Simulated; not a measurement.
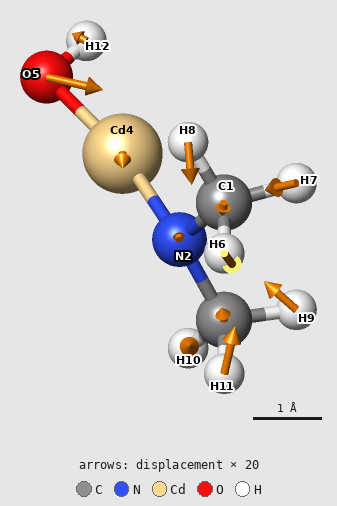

A relaxation of C₂H₇CdNO. The starting structure is drawn; orange arrows show the displacements, magnified 20 times. The two geometries are superimposed by the best rigid fit.

The picture is a ball-and-stick view, seen from a free direction.

The start comes from PBE-D4/def2-SVP.

The calculation used RKS PBE0-D4/def2-TZVP. Settings: force threshold 0.005 eV/Å; at most 150 steps.

**Describe the change and its energy.**

The energy falls by 0.053 eV in 4 geometry steps. The largest force component goes from 0.84 to 0.002 eV/Å. The largest move after the best rigid fit is that of the O atom, 0.043 Å. Largest moves by element: O 0.043 Å, H 0.038 Å, Cd 0.016 Å, C 0.013 Å, N 0.007 Å. Near-neighbour distances that change, for instance: Cd–N 2.020 → 1.998 Å, Cd–O 1.982 → 1.963 Å, C–H 1.123 → 1.104 Å, H–O 0.977 → 0.959 Å. Among the angles between lasting bonds that change: Cd–O–H 108.4° → 112.6°. The run took 19 s on 4 threads of Arm Neoverse V2 (shared host).
